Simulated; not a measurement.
# PbS: vibrational heat capacity

A single layer of PbS with a square cell, 2.8 Å from its lowest to its highest nuclei, with a = 4.168 Å in the plane. The phonons behind the curve were computed with PBEsol by linear response on a 4 × 4 × 1 mesh of wavevectors (a plane-wave cutoff of 420 eV and 8 × 8 × 1 k-points).

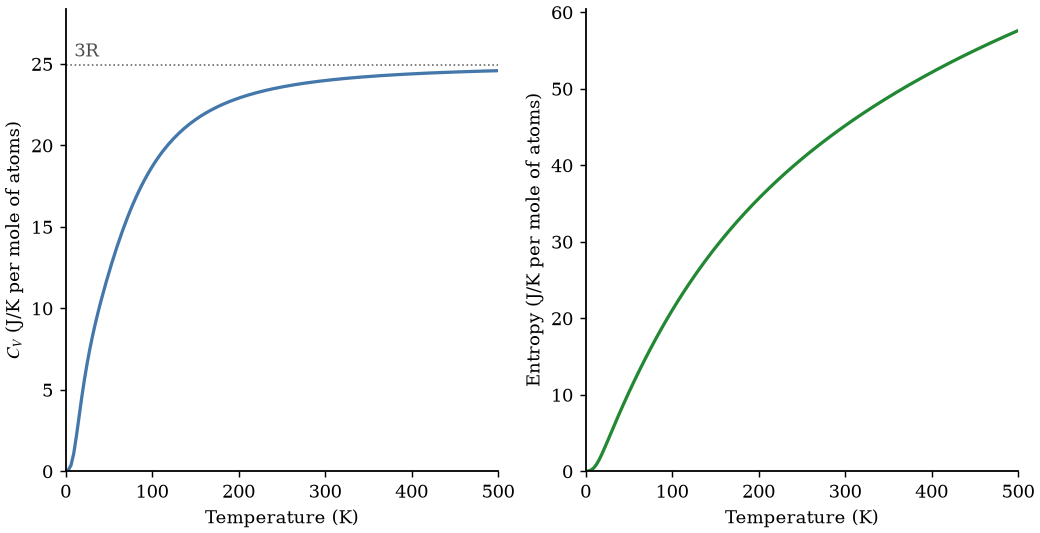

At 300 K the heat capacity is 24.0 J/K per mole of atoms, 96 % of the classical 3R = 24.9. It passes half of the classical value at 52 K. The highest phonon frequency is 268 cm⁻¹, which corresponds to 385 K: far below that temperature the stiffest modes are hardly excited. The vibrational entropy at 300 K is 45.1 J/K per mole of atoms. All of this is harmonic, at constant volume.

Measured cost: 13 min on 8 threads of Arm Neoverse N1, shared host (DFPT phonons, PBEsol, PbS, 4 atoms, k-mesh 8×8×1, cutoff 420 eV, q-mesh 4×4×1).
